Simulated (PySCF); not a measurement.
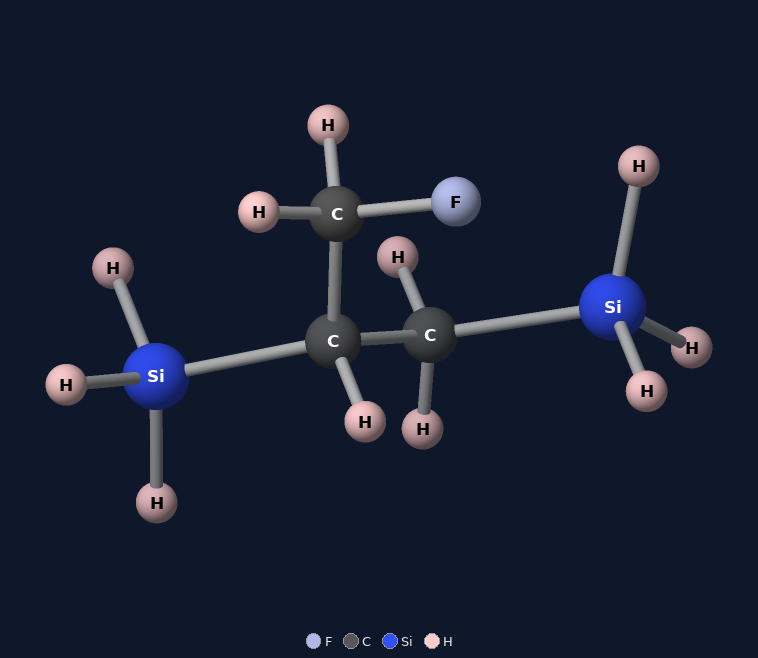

The computed structure is the end point of a GFN2-xTB optimisation. No frequency run is at hand to confirm it as a minimum. Properties computed with B3LYP/def2-SVPD, gas phase (PySCF 2.14.0). Excitations: vertical, linear response.

What does the calculation give?

The species is C3H11FSi2 (`FC[C@@H]([SiH3])C[SiH3]`).
- dipole moment: 1.82 D
- HOMO energy (Kohn–Sham orbital): −7.84 eV
- LUMO energy (Kohn–Sham orbital): −0.04 eV
- HOMO–LUMO gap: 7.80 eV
- mean static polarisability: 93.4 bohr³
- lowest vertical singlet excitation: 6.93 eV
- its oscillator strength: 0.001
- brightest of the 8 lowest singlets: 7.67 eV
- its oscillator strength: 0.22

The geometry is semi-empirical. Around Si such bond lengths and angles can be off by a tenth of an ångström or more and by several degrees, and values that hang on the shape move with them.

Timing: the TDDFT B3LYP/def2-SVPD run behind this (17 atoms in its input) took 70 s on one thread of Intel Xeon at 2.7 GHz, with a peak memory of 0.85 GiB. The host was shared with other jobs.
